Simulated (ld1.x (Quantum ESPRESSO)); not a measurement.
# Pseudopotential generation for platinum: TM, PBE

Task: generate the file, and judge it by its errors in other configurations, its logarithmic derivatives, its ghosts and its cutoff.

Program: ld1.x (Quantum ESPRESSO) 7.5. Reference atom: PBE, scalar-relativistic, spherical and spin-unpolarised. All values are calculated.

**1. The design**

The settings as typed:

```json
{
  "element": "platinum (Pt, Z = 78)",
  "type": "norm-conserving Troullier–Martins (Kleinman–Bylander form)",
  "frozen core": "[Kr] 4d10",
  "valence charge": "32",
  "reference configuration": "4f14 5s2 5p6 5d9 6s1 6p0",
  "partial waves": "5p (bound): rc 1.60 bohr; 5d (bound): rc 1.35 bohr; 4f (bound): rc 0.90 bohr; 5s (bound): rc 1.50 bohr",
  "occupied shells without a wave": "6s",
  "local potential": "the s channel",
  "core correction": "Bessel-smoothed model core, default radius (core density twice the valence density)"
}
```

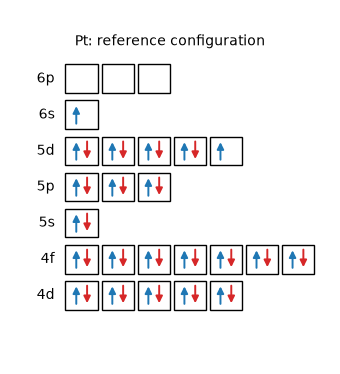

The outer shells as boxes. The arrows follow Hund's rule for the drawing; the calculation itself is spin-unpolarised.

The nodes and maxima of the atom's own shells, from an earlier all-electron run, set the scale for the radii.

All-electron outer shells of the reference configuration (PBE, scalar-relativistic, ld1.x):

```tsv
shell	level (eV)	outermost node (bohr)	outermost maximum (bohr)
4p	-519.93	0.22	0.41
4d	-306.83	0.20	0.42
5s	-101.82	0.49	0.87
4f	-70.08	–	0.38
5p	-56.02	0.53	0.98
5d	-6.14	0.57	1.26
6s	-5.66	1.14	2.38
6p	-0.84	1.36	3.69
```

**2. Generation**

Pt.in

```
 &input
   title='Pt', zed=78., rel=1, dft='PBE', iswitch=3,
   config='[Xe] 4f14 5d9 6s1 6p0',
   nld=4, rlderiv=1.75, eminld=-9.0, emaxld=5.0, deld=0.04
 /
 &inputp
   pseudotype=2, tm=.true., lloc=0,
   nlcc=.true., new_core_ps=.true.,
   file_pseudopw='Pt.UPF', file_wfcaegen='ae.wfc', file_wfcncgen='nc.wfc', file_beta='beta', file_chi='chi'
 /
4
5P  2  1   6.00   0.00  1.60  1.60  0.0
5D  3  2   9.00   0.00  1.35  1.35  0.0
4F  4  3  14.00   0.00  0.90  0.90  0.0
5S  1  0   2.00   0.00  1.50  1.50  0.0
 &test
   configts(1)='4f14 5s2 5p6 5d9 6s1 6p0'
 /
```

Launch:

```
ld1.x < Pt.in > Pt.out
```

Output in Pt.out (without the banner and most projector matrices):

```text
     Program LD1 v.7.5
     --------------------------- All-electron run ----------------------------

     Pt
     scalar relativistic calculation

     atomic number is 78.00
     dft =PBE   lsd =0 sic =0 latt =0  beta=0.20 tr2=1.0E-14
     Exchange-correlation= PBE
                           (   1   4   3   4   0   0   0)
     mesh =1277 r(mesh) =  98.81913 a.u. xmin = -7.00 dx = 0.01250
     1 Ry =  13.60569312 eV, c = 137.03599908

     n l     nl                  e(Ry)          e(Ha)          e(eV)
     1 0     1S 1( 2.00)     -5765.1789     -2882.5894    -78439.2542
     2 0     2S 1( 2.00)     -1012.7710      -506.3855    -13779.4512
     2 1     2P 1( 6.00)      -877.5779      -438.7889    -11940.0552
     3 0     3S 1( 2.00)      -237.8928      -118.9464     -3236.6959
     3 1     3P 1( 6.00)      -198.5305       -99.2653     -2701.1453
     4 0     4S 1( 2.00)       -51.1201       -25.5601      -695.5248
     4 1     4P 1( 6.00)       -38.2145       -19.1072      -519.9347
     3 2     3D 1(10.00)      -155.8883       -77.9441     -2120.9682
     5 0     5S 1( 2.00)        -7.4835        -3.7418      -101.8186
     5 1     5P 1( 6.00)        -4.1173        -2.0586       -56.0182
     4 2     4D 1(10.00)       -22.5518       -11.2759      -306.8335
     4 3     4F 1(14.00)        -5.1506        -2.5753       -70.0775
     5 2     5D 1( 9.00)        -0.4514        -0.2257        -6.1410
     6 0     6S 1( 1.00)        -0.4159        -0.2080        -5.6590
     6 1     6P 1( 0.00)        -0.0618        -0.0309        -0.8404

     final scf error:  8.4E-15 reached in  33 iterations

     Etot =  -36827.040744 Ry,  -18413.520372 Ha, -501057.414987 eV

     Ekin =   41083.472486 Ry,   20541.736243 Ha,  558969.119073 eV
     Encl =  -91527.342179 Ry,  -45763.671089 Ha,-1245292.930048 eV
     Eh   =   14325.193858 Ry,    7162.596929 Ha,  194904.191556 eV
     Exc  =    -708.364909 Ry,    -354.182454 Ha,   -9637.795568 eV

     normalization and overlap integrals

     s(1S/1S) =  1.000000  <r> =   0.0171  <r2> =    0.0004  r(max) =   0.0106
     s(2S/2S) =  1.000000  <r> =   0.0723  <r2> =    0.0062  r(max) =   0.0612
     s(2P/2P) =  1.000000  <r> =   0.0652  <r2> =    0.0052  r(max) =   0.0507
     s(3S/3S) =  1.000000  <r> =   0.1871  <r2> =    0.0400  r(max) =   0.1726
     s(3P/3P) =  1.000000  <r> =   0.1882  <r2> =    0.0411  r(max) =   0.1726
     s(4S/4S) =  1.000000  <r> =   0.4150  <r2> =    0.1944  r(max) =   0.3890
     s(4P/4P) =  1.000000  <r> =   0.4419  <r2> =    0.2219  r(max) =   0.4089
     s(3D/3D) =  1.000000  <r> =   0.1704  <r2> =    0.0340  r(max) =   0.1396
     s(5S/5S) =  1.000000  <r> =   0.9525  <r2> =    1.0184  r(max) =   0.8657
     s(5P/5P) =  1.000000  <r> =   1.1047  <r2> =    1.3824  r(max) =   0.9810
     s(4D/4D) =  1.000000  <r> =   0.4682  <r2> =    0.2534  r(max) =   0.4193
     s(4F/4F) =  1.000000  <r> =   0.5162  <r2> =    0.3247  r(max) =   0.3842
     s(5D/5D) =  1.000000  <r> =   1.6991  <r2> =    3.5189  r(max) =   1.2596
     s(6S/6S) =  1.000000  <r> =   2.9330  <r2> =    9.9362  r(max) =   2.3828
     s(6P/6P) =  1.000000  <r> =   5.0579  <r2> =   31.0052  r(max) =   3.6906

     ------------------------ End of All-electron run ------------------------

     --------------------- Generating NC pseudopotential ---------------------

      Generating local pot.: lloc=0, matching radius rcloc =   1.5000

      Computing core charge for nlcc:

       r > 0.28 : true rho core
      Core charge pseudized with two Bessel functions
      Integrated core pseudo-charge :  33.81

      Wfc   5P  rcut= 1.597  Using Troullier-Martins method

      Wfc   5D  rcut= 1.341  Using Troullier-Martins method

      Wfc   4F  rcut= 0.899  Using Troullier-Martins method

     ------------------- End of pseudopotential generation -------------------

     [... the all-electron block is printed once more ...]


     Computing logarithmic derivative in   1.75428

       Warning: n=4, l=3 expected 0 nodes, found 1
       Setting wfc to zero for this iteration
       (This warning will only be printed once per wavefunction)

     Computing logarithmic derivative in   1.75428
     Computing the partial wave expansion
       no projector for channel:   0
     R is outside the sphere for l=    1 j= 0.00
     R is outside the sphere for l=    2 j= 0.00
     R is outside the sphere for l=    3 j= 0.00

     ---------------------- Testing the pseudopotential ----------------------

     Pt
     scalar relativistic calculation

     atomic number is 78.00   valence charge is 32.00
     dft =PBE   lsd =0 sic =0 latt =0  beta=0.20 tr2=1.0E-14
     mesh =1277 r(mesh) =  98.81913 xmin = -7.00 dx = 0.01250

     n l     nl             e AE (Ry)        e PS (Ry)    De AE-PS (Ry)
     4 3     4F   1(14.00)       -5.15060       -5.15581        0.00521  !
     1 0     5S   1( 2.00)       -7.48353       -7.48743        0.00390
     2 1     5P   1( 6.00)       -4.11726       -4.12080        0.00353
     3 2     5D   1( 9.00)       -0.45135       -0.45390        0.00255
     2 0     6S   1( 1.00)       -0.41593       -0.56780        0.15188  !
     3 1     6P   1( 0.00)       -0.06177       -0.06536        0.00359

     eps = 9.5E-15  iter = 27

     Etot =  -36827.040744 Ry,  -18413.520372 Ha, -501057.414987 eV
     Etotps = -1275.220797 Ry,    -637.610398 Ha,  -17350.262823 eV

     Ekin =    1068.024846 Ry,     534.012423 Ha,   14531.218303 eV
     Encl =   -2042.623636 Ry,   -1021.311818 Ha,  -27791.310353 eV
     Ehrt =     953.834963 Ry,     476.917482 Ha,   12977.585802 eV
     Ecxc =    -320.971156 Ry,    -160.485578 Ha,   -4367.035048 eV
     (Ecc =    -218.242130 Ry,    -109.121065 Ha,   -2969.335454 eV)
     Epseu=    -933.485814 Ry,    -466.742907 Ha,  -12700.721527 eV

     ---------------------- End of pseudopotential test ----------------------
```

Run time: 3.1 s. Hardware: 1 thread of Intel Xeon 6975P-C, shared host. This counts the later configuration tests of the new file too.

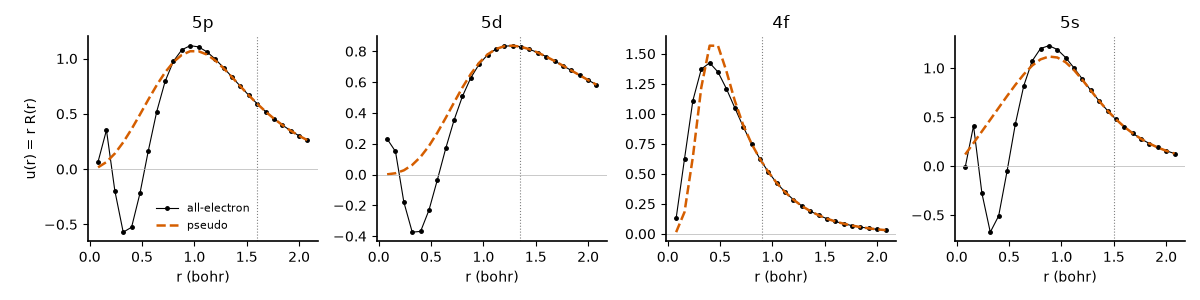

Bound waves of the atom and their pseudo partners (5p, 5d, 4f, 5s), with the matching radii dotted. The curves join 26 sampled radii, too few to resolve the innermost nodes.

(Part 1 of 2 ends here.)
